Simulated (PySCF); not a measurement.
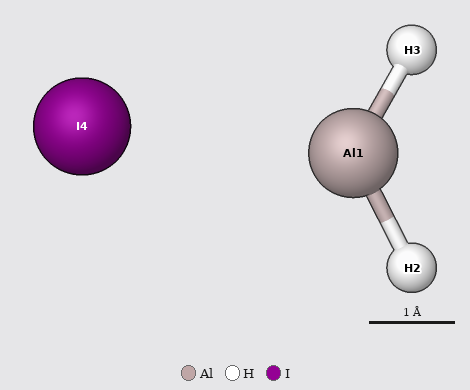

*The input geometry (ball-and-stick view, seen at a tilt; atoms are numbered from 1 in the order of the input). Sticks mark near contacts.*

Bond lengths as drawn: Al–H 1.54 Å.

**Run report: AlH₂I, single-point calculation**

- system: AlH₂I
- method: CCSD(T)/STO-6G, RHF (PySCF 2.14.0)

A bond length was changed on purpose from its optimised value.

## Output
```
converged SCF energy = -7127.65156244251
E(CCSD) = -7127.717735343027  E_corr = -0.06617290051408425
CCSD(T) correction = -0.00203506588804856
Final energy -7127.719770408915
```

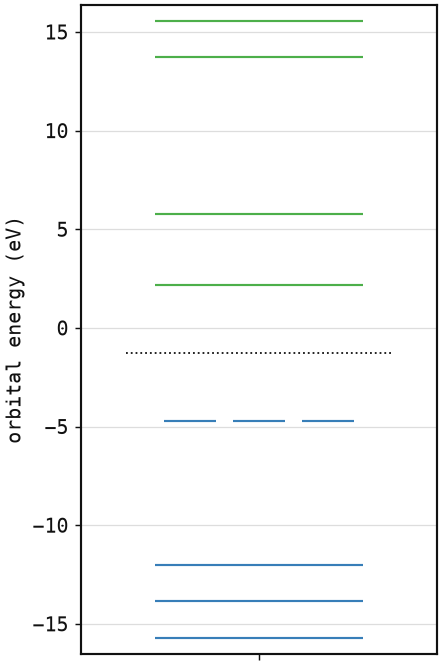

*Orbital energies near the frontier (SCF reference); the dotted line parts filled from empty levels, and levels within 0.02 eV of each other stand side by side.*

Highest filled −4.72 eV, lowest empty 2.18 eV, 6.90 eV apart.

The run was set up as follows.

## Input file (run.py)
```python
from pyscf import gto, cc

mol = gto.M(
    atom='Al 0.756883 1.265386 -0.003335; H 2.292623 1.292636 0.005985; H 0.054303 2.631076 -0.026825; I -1.173450 -1.961840 0.010420',
    charge=0,
    verbose=3,
    basis='sto-6g',
    max_memory=1860,
)

mf = mol.RHF()
mf.conv_tol = 1e-10
mf.kernel()
if not mf.converged:
    mf = mf.newton().run(mf.mo_coeff, mf.mo_occ)

mycc = cc.CCSD(mf, frozen=23)
mycc.kernel()
e_t = mycc.ccsd_t()
etot = mycc.e_tot + e_t
print('Final energy', etot)
```

Run as:
```bash
OMP_NUM_THREADS=1 python run.py
```

## Key numbers

| quantity | value |
| --- | --- |
| outcome | converged |
| total energy | −7127.719770 hartree |
| SCF energy | −7127.651562 hartree |
| correlation energy | −0.068208 hartree |
| (T) correction | −0.002035 hartree |
| basis functions | 38 |
| T1 diagnostic | 0.044 |
| HOMO of the SCF reference | −4.72 eV |
| LUMO of the SCF reference | 2.18 eV |
| hardware | 1 thread of Arm Neoverse V2, 24 GiB of memory available, shared host |
| wall time | 2.4 s |
| peak memory | 0.12 GiB |

Also noted for this run: large T1 diagnostic; no relativistic term for heavy atoms.
